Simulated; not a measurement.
# Single-point calculation of Si

The run: single-point calculation of Si (20 atoms in the cell). Method and program: DFT, PBE, plane waves, PAW, no spin polarisation.

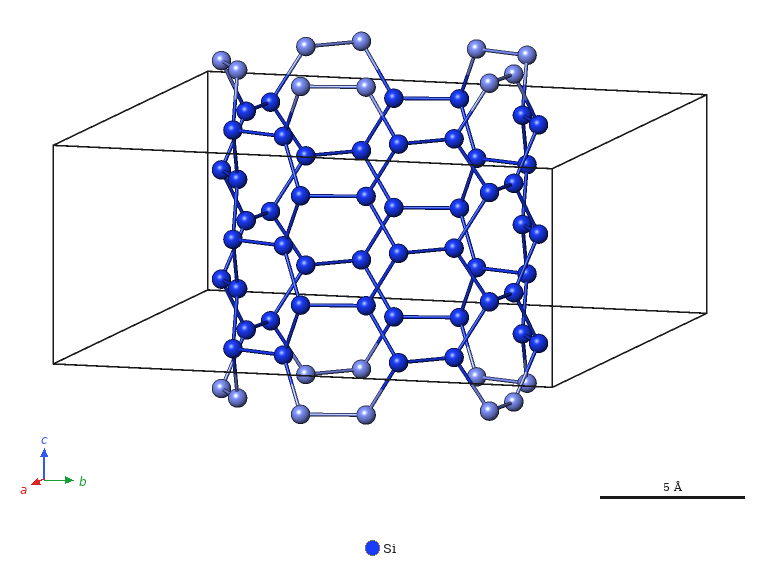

Figure 1. The input geometry (ball-and-stick view of the 2 repeat of the cell, with the vacuum cut short, seen slightly off an axis; neighbours outside the cell are drawn fainter). An atom can appear more than once, as a periodic image. Near neighbours in the periodic cell (some may lie outside the picture): Si has 3 Si at 2.29 Å.

**The input**
```yaml
crystal:
  lattice:
    - [19.4, 0.0, 0.0]
    - [0.0, 19.9, 0.0]
    - [0.0, 0.0, 3.8460744243]
  atoms:
    - { symbol: Si, position: [0.7560383482, 0.5526596713, 0.5] }
    - { symbol: Si, position: [0.675366904, 0.6892657928, 1.0] }
    - { symbol: Si, position: [0.5277358628, 0.7535709252, 0.5] }
    - { symbol: Si, position: [0.3695213795, 0.7210319596, 0.0] }
    - { symbol: Si, position: [0.2611180601, 0.6040703015, 0.5] }
    - { symbol: Si, position: [0.2439616518, 0.4473403287, 1.0] }
    - { symbol: Si, position: [0.324633096, 0.3107342072, 0.5] }
    - { symbol: Si, position: [0.4722641372, 0.2464290748, 1.0] }
    - { symbol: Si, position: [0.6304786205, 0.2789680404, 0.5] }
    - { symbol: Si, position: [0.7388819399, 0.3959296985, 0.0] }
    - { symbol: Si, position: [0.7651193343, 0.6148644123, 1.0] }
    - { symbol: Si, position: [0.645204533, 0.7447911092, 0.5] }
    - { symbol: Si, position: [0.4698616418, 0.7812192702, 1.0] }
    - { symbol: Si, position: [0.3060275687, 0.710250559, 0.5] }
    - { symbol: Si, position: [0.2162424355, 0.5589700177, 0.0] }
    - { symbol: Si, position: [0.2348806657, 0.3851355877, 0.5] }
    - { symbol: Si, position: [0.354795467, 0.2552088908, 0.0] }
    - { symbol: Si, position: [0.5301383582, 0.2187807298, 0.5] }
    - { symbol: Si, position: [0.6939724313, 0.289749441, 1.0] }
    - { symbol: Si, position: [0.7837575645, 0.4410299823, 0.5] }
basis:
  ecutwfc: 420
kpoints:
  mp_grid: { grid: [1, 1, 20] }
hamiltonian:
  xc: pbe
scf:
  occupations: { method: gaussian, width: 0.05 }
  initial_density: { chi_scale: 0.1 }
output:
  forces: true
  eigenvalues: true
  stress: true
```

Hardware: 4 threads of Intel Xeon (Granite Rapids), 32 GiB of memory available, shared host.

Launched with:
```bash
dft run input.yaml --threads 4 --pin off --max-ram 11264MiB --backend cpu --events-out ev --progress --plain --runs-dir out
```

**Log**
```
Engine: dft, x86_64-unknown-linux-gnu
Pseudopotentials: kind: paw
Pseudopotential: Si, paw, valence charge 4, recommended cutoff 420 eV (normal), Si.paw
Functional definition: PBE
  parameter kappa = 0.804
  parameter beta = 0.06672455060314922
  exchange = pbe_x(kappa = kappa, mu = beta*pi^2/3)
  correlation = pbe_c(beta = beta)
Crystal: 20 atoms, lattice volume = 1484.815 Å³
Basis set: ecut = 420 eV, 29095 PW (Γ), exchange–correlation on 270×270×54 points (8 copies of the dense FFT grid, shifted against one another)
Bands: 60, of which v1, the nominal top of the filled ones, is band 40 counted from 1 (39 counted from 0)
Symmetry: 4 space group operations
Space group: P21/m (ITA 11), of the structure as read, at distance tolerance 1.1e-4 Å
k-points: 11 of 20
Non-local potential: Si, projectors of the file, l = 0: 2, l = 1: 2, l = 2: 2
PAW form: soft (Blöchl's): semilocal exchange-correlation on the pseudo side does not see the compensation charge
PAW one-centre angular grid: Si, 110 points (default); XC on 64 Gauss nodes
Initial density: superposition of atomic densities (chi_scale 0.1, normalization cell)
Initial wavefunctions: pseudopotential atomic-orbital guess
Functional: x = pbe(κ = 0.804, μ = 0.2195149727645171), c = pbe(β = 0.06672455060314922)
SCF iter   1: F=—  HF=-12705.932313 eV  |F-HF|=—  |Δ(HF+E_count)|=         —  Δρ=2.36e-2  dr2=1.03e1  ethr=3.10e-3  ⟨swp⟩=9.6  Hψ=3869  notcnv=0  defer=7
preconditioner: auto → Resta (q_TF=auto, 1.677 Å⁻¹)  ε∞=2.4  [insulator: Δε(μ)=0.512 eV  Ē_g=7.168 eV  σ=0.050 eV  W_gap=1.00  n_scr=98 (ndim 8)  ℏωp=8.6 eV  f_vac=0.519  D(μ)=0.00/eV (n_scr^D=0)  ε∞_Penn≈2.4  vacuum switching on, ρ_ref=3.7e-3 e/Å³]
SCF iter   2: F=—  HF=-12703.301490 eV  |F-HF|=—  |Δ(HF+E_count)|=    2.63e0  Δρ=1.15e-2  dr2=2.28e0  ethr=3.10e-3  ⟨swp⟩=2.8  Hψ=1199  notcnv=0  defer=144
SCF iter   3: F=—  HF=-12702.688367 eV  |F-HF|=—  |Δ(HF+E_count)|=   6.13e-1  Δρ=1.81e-3  dr2=2.47e-1  ethr=2.84e-3  ⟨swp⟩=3.1  Hψ=1043  notcnv=0  defer=23
automatic band count: iteration 3 solves 49 bands in place of 60: the levels show a gap, and the empty bands left out lie too high to hold charge; the band table lists the bands solved (type scf.n_extra_bands for more)
SCF iter   4: F=—  HF=-12702.662462 eV  |F-HF|=—  |Δ(HF+E_count)|=   2.59e-2  Δρ=8.72e-4  dr2=3.71e-2  ethr=3.08e-4  ⟨swp⟩=3.0  Hψ=1002  notcnv=0  defer=31
SCF iter   5: F=—  HF=-12702.661666 eV  |F-HF|=—  |Δ(HF+E_count)|=   7.97e-4  Δρ=2.79e-4  dr2=2.23e-3  ethr=4.64e-5  ⟨swp⟩=2.1  Hψ=809  notcnv=0  defer=31
SCF iter   6: F=—  HF=-12702.662443 eV  |F-HF|=—  |Δ(HF+E_count)|=   7.77e-4  Δρ=6.18e-5  dr2=2.82e-4  ethr=2.79e-6  ⟨swp⟩=2.1  Hψ=916  notcnv=0  defer=31
SCF iter   7: F=—  HF=-12702.662590 eV  |F-HF|=—  |Δ(HF+E_count)|=   1.47e-4  Δρ=6.33e-5  dr2=9.09e-4  ethr=3.53e-7  ⟨swp⟩=2.5  Hψ=862  notcnv=0  defer=31  recentre
SCF iter   8: F=—  HF=-12702.662476 eV  |F-HF|=—  |Δ(HF+E_count)|=   1.14e-4  Δρ=1.09e-5  dr2=4.37e-6  ethr=3.53e-7  ⟨swp⟩=2.0  Hψ=718  notcnv=0  defer=31
SCF iter   9: F=—  HF=-12702.662321 eV  |F-HF|=—  |Δ(HF+E_count)|=   1.55e-4  Δρ=6.64e-6  dr2=9.05e-6  ethr=5.46e-9  ⟨swp⟩=2.6  Hψ=1065  notcnv=0  defer=31
SCF iter  10: F=—  HF=-12702.662320 eV  |F-HF|=—  |Δ(HF+E_count)|=   8.77e-7  Δρ=3.15e-6  dr2=7.81e-7  ethr=5.46e-9  ⟨swp⟩=2.0  Hψ=710  notcnv=0  defer=31
SCF iter  11: F=-12702.662320 eV  HF=-12702.662320 eV  |F-HF|=8.36e-9  |Δ(HF+E_count)|=   4.85e-9  Δρ=9.50e-7  dr2=2.97e-8  ethr=1.25e-10  ⟨swp⟩=13.6  Hψ=2995  notcnv=0
SCF 1 converged in 11 iterations: F = -12702.662320 eV  dr2 = 2.97e-8
  greatest PAW one-centre occupation: 0.656 electrons in one spin orbital (limit 2), on the Si atom at site 5 (counted from 0), in its partial waves of l = 0
```

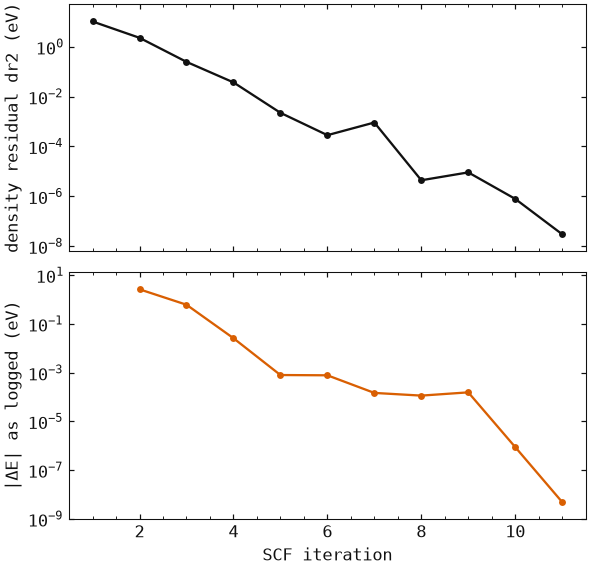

Figure 2. Convergence of the self-consistent field: density residual dr2 and size of the energy change against the SCF iteration. The residual falls unevenly and jumps up by a factor of two or more 2 times on the way down.

```
SCF converged after 11 iterations
Free energy (F): -12702.662320 eV
Harris-Foulkes:  -12702.662320 eV  (|F-HF|=8.36e-9)
Internal energy: -12702.662320 eV  (E = F + TS)
E sigma→0 (E₀):  -12702.662320 eV
Fermi energy:    -1.515458 eV
--- Per-component energies (eV) ---
  E_band       = -515.852868
  E_kinetic    = 774.842997
  E_local      = -8121.294180  (includes V_loc(G=0)·N_el)
  E_nonlocal   = 523.292819
  E_hartree    = 3630.649559
  E_xc         = -1084.827814
  E_vxc        = -907.962031  (∫ρ·V_xc dr)
  E_paw        = -10252.126829  (= ΣΔE_a)
  E_vpaw       = -46.031703  (= ΣTr[D̂ρ^β])
  E_aug_tail   = 0.000129  (compensation charges beyond the density's cutoff)
  E_ewald      = 1826.800998
  E_smearing   = -0.000000  (= −TS)
  E_closure    = 0.000000  (closes the sum)
  Σ components = -12702.662320   (vs F -12702.662320, Δ=0.00e0)
--- Forces (eV/Å), atoms counted from 1 ---
  atom   1  Si     0.00157682    -0.00993505     0.00000000
  atom   2  Si     0.00720977    -0.00725421     0.00000000
  atom   3  Si     0.01006109    -0.00159271     0.00000000
  atom   4  Si     0.00894644     0.00454611     0.00000000
  atom   5  Si     0.00458210     0.00892336     0.00000000
  atom   6  Si    -0.00157682     0.00993505     0.00000000
  atom   7  Si    -0.00720977     0.00725421     0.00000000
  atom   8  Si    -0.01006109     0.00159271     0.00000000
  atom   9  Si    -0.00894644    -0.00454611     0.00000000
  atom  10  Si    -0.00458210    -0.00892336     0.00000000
  atom  11  Si    -0.00548293     0.00755328     0.00000000
  atom  12  Si    -0.00907014     0.00278107     0.00000000
  atom  13  Si    -0.00884171    -0.00317158     0.00000000
  atom  14  Si    -0.00526636    -0.00759598     0.00000000
  atom  15  Si    -0.00003197    -0.00914269     0.00000000
  atom  16  Si     0.00548293    -0.00755328     0.00000000
  atom  17  Si     0.00907014    -0.00278107     0.00000000
  atom  18  Si     0.00884171     0.00317158     0.00000000
  atom  19  Si     0.00526636     0.00759598     0.00000000
  atom  20  Si     0.00003197     0.00914269     0.00000000
  max |Σ_I F_I| component: 2.55e-18 eV/Å
--- Stress (GPa, compression-positive) ---
       -0.008718       0.000192       0.000000
        0.000192      -0.007869       0.000000
        0.000000       0.000000       0.004075
  P = ⅓ Tr σ = -0.0042 GPa (-0.042 kbar)
--- Band table (eV; the first three rows and the last of 11) ---
  k-point 0: bands = ["-12.6611", "-12.5359", "-12.5359", "-12.1664", "-12.1663", "-11.5748", "-11.5748", "-10.8314", "-10.8314", "-10.3272", "-8.6330", "-7.9492", "-7.9490", "-6.6831", "-6.6830", "-5.3486", "-5.3485", "-4.9793", "-4.9086", "-4.9085", "-4.1120", "-4.1111", "-4.0787", "-3.9782", "-3.9782", "-3.6891", "-3.6890", "-3.6355", "-3.6352", "-3.4761", "-3.4759", "-3.2578", "-3.2578", "-2.9328", "-2.9308", "-2.8059", "-2.8058", "-2.6838", "-2.5897", "-2.4776", "-1.0187", "-0.6806", "-0.6785", "-0.2012", "-0.1771", "-0.1769", "-0.1349", "0.1834", "0.1858"]
  k-point 1: bands = ["-12.6389", "-12.5138", "-12.5138", "-12.1446", "-12.1445", "-11.5535", "-11.5534", "-10.8099", "-10.8099", "-10.3038", "-8.6346", "-7.9518", "-7.9517", "-6.6958", "-6.6958", "-5.3757", "-5.3755", "-4.9621", "-4.8975", "-4.8974", "-4.2385", "-4.1337", "-4.1336", "-4.1106", "-4.1097", "-3.8438", "-3.8437", "-3.5943", "-3.5940", "-3.5700", "-3.5698", "-3.3573", "-3.3573", "-2.9029", "-2.9009", "-2.8723", "-2.8723", "-2.8284", "-2.6781", "-2.4416", "-0.9679", "-0.5740", "-0.5714", "-0.1265", "-0.0177", "-0.0175", "0.0161", "0.2787", "0.2805"]
  k-point 2: bands = ["-12.5724", "-12.4476", "-12.4476", "-12.0794", "-12.0794", "-11.4897", "-11.4897", "-10.7459", "-10.7459", "-10.2334", "-8.6437", "-7.9649", "-7.9648", "-6.7439", "-6.7438", "-5.4775", "-5.4774", "-4.9144", "-4.8771", "-4.8771", "-4.6168", "-4.4986", "-4.4985", "-4.1625", "-4.1624", "-4.1182", "-4.1173", "-3.8528", "-3.8527", "-3.5548", "-3.5546", "-3.5297", "-3.5294", "-3.2832", "-2.9900", "-2.9899", "-2.8297", "-2.8277", "-2.8030", "-2.3556", "-0.9045", "-0.4213", "-0.4181", "0.0124", "0.2734", "0.2736", "0.3150", "0.3161", "0.4780"]
  k-point 10: bands = ["-10.5729", "-10.5729", "-10.5111", "-10.5111", "-10.5111", "-10.5111", "-10.3923", "-10.3923", "-10.3923", "-10.3923", "-8.6295", "-8.6295", "-8.6295", "-8.6295", "-8.2670", "-8.2670", "-8.2669", "-8.2669", "-8.0115", "-8.0115", "-5.3389", "-5.3389", "-4.9235", "-4.9235", "-4.9233", "-4.9233", "-4.2008", "-4.2008", "-4.2007", "-4.2007", "-2.8563", "-2.8563", "-2.7895", "-2.7895", "-2.7895", "-2.7895", "-2.6684", "-2.6684", "-2.6680", "-2.6680", "-1.2390", "-1.2390", "-1.2390", "-1.2390", "-0.6687", "-0.6687", "-0.6676", "-0.6676", "-0.3758"]
```

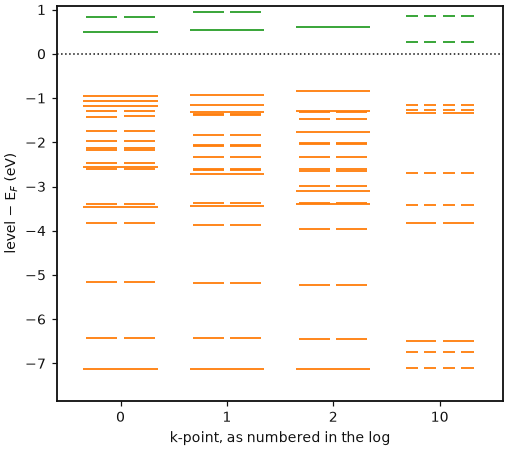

Figure 3. Kohn–Sham levels near the Fermi level (dotted) at the few k-points that the log prints; levels within 0.02 eV of each other stand side by side. Among these points the highest filled and lowest empty levels are 1.12 eV apart; the gap on the full mesh, 0.53 eV, has an edge at a point that isn't printed.

**Results in brief**

| quantity | value |
| --- | --- |
| outcome | converged |
| electrons treated | 80 |
| free energy | −12702.6623 eV |
| Fermi energy | −1.515 eV |
| gap on the k-point mesh | 0.53 eV |
| largest force (length of the vector) | 0.010 eV/Å |
| wall time | 16 s (CPU time 64 s) |
| peak memory | 3.1 GiB |

**Remarks**

Settings chosen away from the usual ones: scf.initial_density.chi_scale set to 0.1.
